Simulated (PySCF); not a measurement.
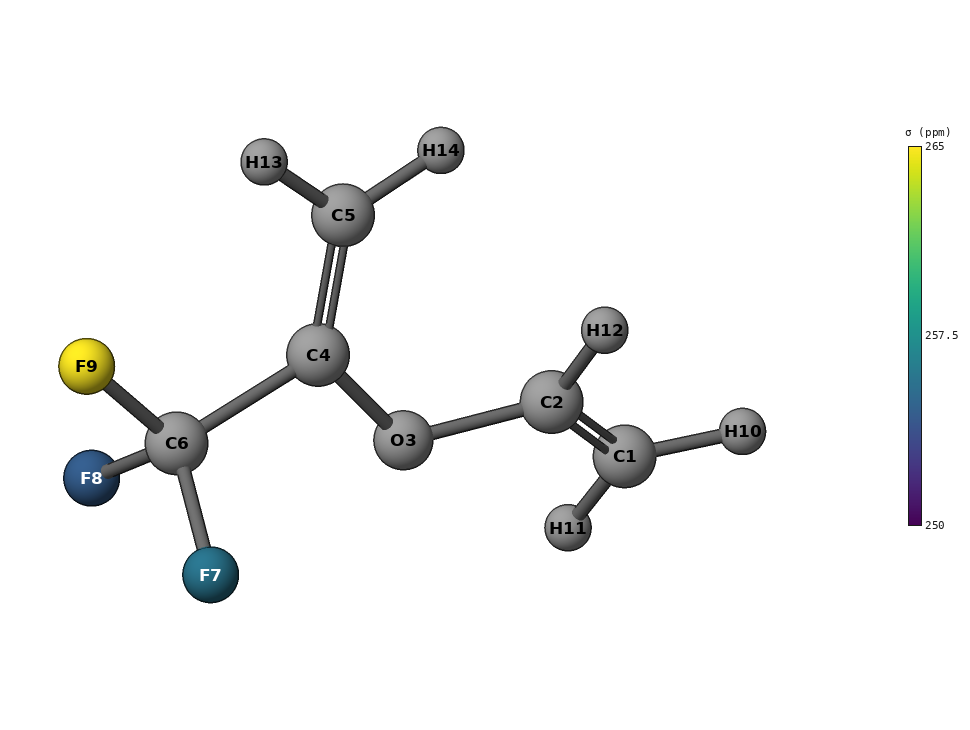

Atoms are coloured by their isotropic NMR shieldings (F only, the others grey). The geometry was computed by an optimisation with GFN2-xTB. No frequency run is at hand to confirm it as a minimum. Level of theory: GIAO PBE0/pcSseg-1 NMR shielding, non-relativistic, gas phase (PySCF 2.14.0).

List the isotropic NMR shieldings of the F atoms.

```tsv
atom	σ (ppm)
F7	255.9
F8	254.4
F9	264.9
```

Timing: the PBE0/pcSseg-1 NMR shielding run behind this (14 atoms in its input) took 24 s (wall time) on one thread of Arm Neoverse V2, with a peak memory of 0.84 GiB. The host was shared with other jobs, which can slow a run.
